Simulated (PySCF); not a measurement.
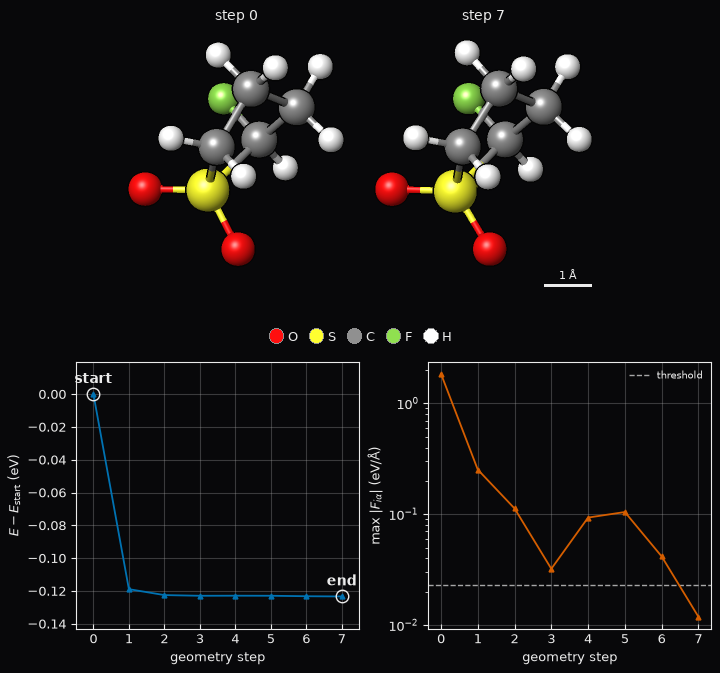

First and last geometry of a relaxation of C₄H₇FO₂S, with the history of the run. The picture is a ball-and-stick view, seen from a free direction.

The start comes from GFN2-xTB.

All numbers below come from PBE0-D3(BJ)/def2-SVP geometry optimisation, gas phase in PySCF 2.14.0, density-fitted response routines. 

### Read the history and describe the run.

It converged. Over 7 geometry steps the energy falls by 0.123 eV. The largest force component goes from 1.8 to 0.012 eV/Å. The largest move after the best rigid fit is that of an O atom, 0.10 Å. By element the largest moves are O 0.10 Å, H 0.08 Å, F 0.06 Å, C 0.03 Å, S 0.02 Å. Near-neighbour distances that change, for instance: O–S 1.431 → 1.455 Å, C–S 1.863 → 1.848 Å, C–H 1.084 → 1.097 Å, C–C 1.514 → 1.525 Å. Bond angles that change, for instance: O–S–O 118.0° → 122.4°, S–C–H 109.6° → 106.6°, O–S–C 112.0° → 110.0°. The run took roughly 80 core-seconds on a shared host.
